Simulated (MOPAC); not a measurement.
# A MOPAC job on CH7Cl2GeNSi (SMILES C[N]([GeH3])[SiH](Cl)Cl)

Aim: the energy of CH7Cl2GeNSi.

The results are computed with MOPAC 23.2.5.

### Step 1. Starting point

The species is CH7Cl2GeNSi (13 atoms), typed as a singlet with charge 0. As SMILES, `C[N]([GeH3])[SiH](Cl)Cl`. Geometry: a rough force-field guess.

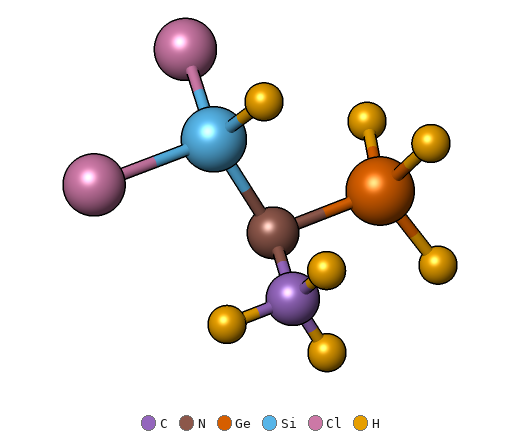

Viewed from a chosen angle; carbon purple, nitrogen brown, germanium orange, silicon blue, chlorine pink, hydrogen amber.

### Step 2. The input as written

Input file run.mop:

```
PM6-D3H4X PL 1SCF ITRY=5 EPS=2.27 AUX(PRECISION=6) T=10M THREADS=1
CH7Cl2GeNSi, PM6-D3H4X

C -1.141900 1 -0.729300 1 -0.718300 1
N 0.111400 1 -0.029800 1 -0.642400 1
Ge 1.193600 1 -1.060700 1 0.441300 1
Si 0.010100 1 1.597500 1 0.138200 1
Cl 1.790600 1 2.558300 1 0.185700 1
Cl -1.404100 1 2.789600 1 -0.949800 1
H -1.638000 1 -0.791300 1 0.275500 1
H -1.036700 1 -1.674700 1 -1.191000 1
H -1.862700 1 -0.088500 1 -1.352300 1
H 1.342600 1 -2.491800 1 -0.106300 1
H 2.630300 1 -0.430100 1 0.537700 1
H 0.647900 1 -1.132600 1 1.900500 1
H -0.622800 1 1.448800 1 1.496300 1
```

Started as:

```bash
$ mopac run.mop
```

run.out:

```text
MOPAC v23.2.5
PM6-D3H4X CALCULATION RESULTS

 *  PM6-D3H4   - CORRECT DISPERSION AND HYDROGEN BOND TERMS USING THE D3H4 METHOD
 *  EPS=2.27   - USE COSMO IMPLICIT SOLVATION MODEL
 *  1SCF       - DO 1 SCF AND THEN STOP
 *  THREADS=1  - MULTI-THREADING NOT USED
 *  ITRY=      - DO A MAXIMUM OF     5 ITERATIONS FOR SCF
 *  AUX        - OUTPUT AUXILIARY INFORMATION
 *  PL         - MONITOR CONVERGENCE IN DENSITY MATRIX
PM6-D3H4X PL 1SCF ITRY=5 EPS=2.27 AUX(PRECISION=6) T=10M THREADS=1
 CH7Cl2GeNSi, PM6-D3H4X

   ATOM   CHEMICAL          X               Y               Z
  NUMBER   SYMBOL      (ANGSTROMS)     (ANGSTROMS)     (ANGSTROMS)

     1       C         -1.14190000  *  -0.72930000  *  -0.71830000  *
     2       N          0.11140000  *  -0.02980000  *  -0.64240000  *
     3      Ge          1.19360000  *  -1.06070000  *   0.44130000  *
[... 9 lines of this table left out ...]
    13       H         -0.62280000  *   1.44880000  *   1.49630000  *

          CARTESIAN COORDINATES

    NO.       ATOM           X           Y           Z

     1         C         -1.1419     -0.7293     -0.7183
     2         N          0.1114     -0.0298     -0.6424
     3        Ge          1.1936     -1.0607      0.4413
[... 9 lines of this table left out ...]
    13         H         -0.6228      1.4488      1.4963

           Empirical Formula: C H7 N Ge Si Cl2  =    13 atoms

      MOLECULAR POINT GROUP   :   C1

      RHF CALCULATION, NO. OF DOUBLY OCCUPIED LEVELS = 19

 ALL CONVERGERS ARE NOW FORCED ON
 SHIFT=10, PULAY ON, CAMP-KING ON
 AND ITERATION COUNTER RESET

 ITERATION   1 PLS= 0.100E+01 0.000E+00 ENERGY     4382.440723 DELTAE 4282.4407232
 ITERATION   2 PLS= 0.112E+01 0.000E+00 ENERGY      211.624110 DELTAE-4170.8166135
 ITERATION   3 PLS= 0.117E+00 0.000E+00 ENERGY      156.846481 DELTAE  -54.7776288
 ITERATION   4 PLS= 0.651E-01 0.000E+00 ENERGY      114.474118 DELTAE  -42.3723633

          """""""""""""UNABLE TO ACHIEVE SELF-CONSISTENCE

          DELTAE=  -0.4237E+02     DELTAP=   0.6506E-01

 -------------------------------------------------------------------------------
 PM6-D3H4X PL 1SCF ITRY=5 EPS=2.27 AUX(PRECISION=6) T=10M THREADS=1
 CH7Cl2GeNSi, PM6-D3H4X

     A FAILURE HAS OCCURRED, TREAT RESULTS WITH CAUTION!!
      ++++----**** FAILED TO ACHIEVE SCF. ****----++++

                              PM6-D3H4X CALCULATION

 FOR SOME REASON THE SCF CALCULATION FAILED.

 THE RESULTS WOULD BE MEANINGLESS, SO WILL NOT BE PRINTED.
 TRY TO FIND THE REASON FOR THE FAILURE BY USING 'PL'.

 CHECK YOUR GEOMETRY AND ALSO TRY USING SHIFT OR PULAY.

 CLOSED-SHELL ORGANIC MOLECULES SHOULD HAVE GOOD SCF CONVERGENCE,
 CHECK THEIR TOTAL CHARGE WITH THE 'LEWIS' KEYWORD,
 AND CHECK THEIR PROTONATION WITH THE 'ADD-H' KEYWORD.

   ATOM   CHEMICAL          X               Y               Z
  NUMBER   SYMBOL      (ANGSTROMS)     (ANGSTROMS)     (ANGSTROMS)

     1       C         -1.14190000  *  -0.72930000  *  -0.71830000  *
     2       N          0.11140000  *  -0.02980000  *  -0.64240000  *
     3      Ge          1.19360000  *  -1.06070000  *   0.44130000  *
[... 9 lines of this table left out ...]
    13       H         -0.62280000  *   1.44880000  *   1.49630000  *

          THE SCF CALCULATION FAILED.

          UNABLE TO ACHIEVE SELF-CONSISTENCE

 *                                                                            *
 *     Error and normal termination messages reported in this calculation     *
 *                                                                            *
 * THE SCF CALCULATION FAILED.                                                *
 * UNABLE TO ACHIEVE SELF-CONSISTENCE                                         *
 * JOB ENDED NORMALLY                                                         *
 *                                                                            *

 TOTAL JOB TIME:             0.03 SECONDS

 == MOPAC DONE ==
```

Run time: 0.04 s. Hardware: 1 thread of Arm Neoverse N1, shared host.

### Step 3. Diagnosis

The run stopped without converging.

The log says `THE SCF CALCULATION FAILED.`. The cause is that the iteration cap is too low for convergence.
